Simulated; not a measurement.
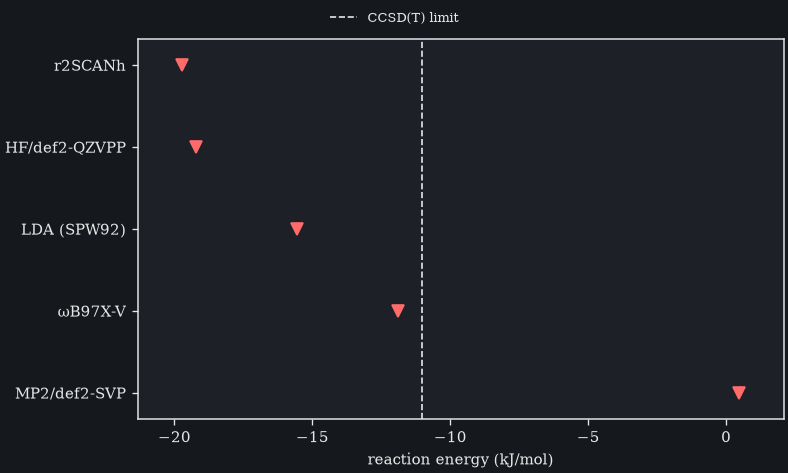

Electronic reaction energy of C₂H₆ClGeN (C[N](C)[Ge][Cl]) [singlet] + CH₄S (CS) → CH₃ClGeS (C[S][Ge][Cl]) [singlet] + C₂H₇N (CNC) (SMILES in brackets) at several levels (functionals in def2-TZVPP unless a basis is named), isolated molecules at PBE0-D4 triple-zeta geometries, minima by their frequencies, no zero-point or thermal terms. The line is frozen-core CCSD(T) at the basis limit (MP2 extrapolated from triple and quadruple zeta, plus CCSD(T) less MP2 in a smaller set). No dispersion term is added to r2SCANh. The distance of MP2/def2-SVP to the limit includes basis error. The limit lies 4.1 kJ/mol from CCSD(T)/def2-TZVPP, so the line itself is uncertain by a part of that.

**Which level comes closest to the line (CCSD(T) limit), and which misses most?**

Closest ωB97X-V (−11.9 kJ/mol), against −11.0 kJ/mol; farthest MP2/def2-SVP (0.5 kJ/mol).

**What do zero-point energy and temperature add?**

Zero-point change 8.0 kJ/mol; at 298.15 K and 1 bar the CCSD(T) limit plus thermal terms gives an enthalpy of reaction of −2.9 and a free energy of −7.8 kJ/mol (harmonic PBE0-D4 modes, ideal gas).

Caveats: no scalar relativity up to krypton; outer-core shells are correlated without core-valence functions, which makes the correlated values less sure; one conformer of each flexible molecule.
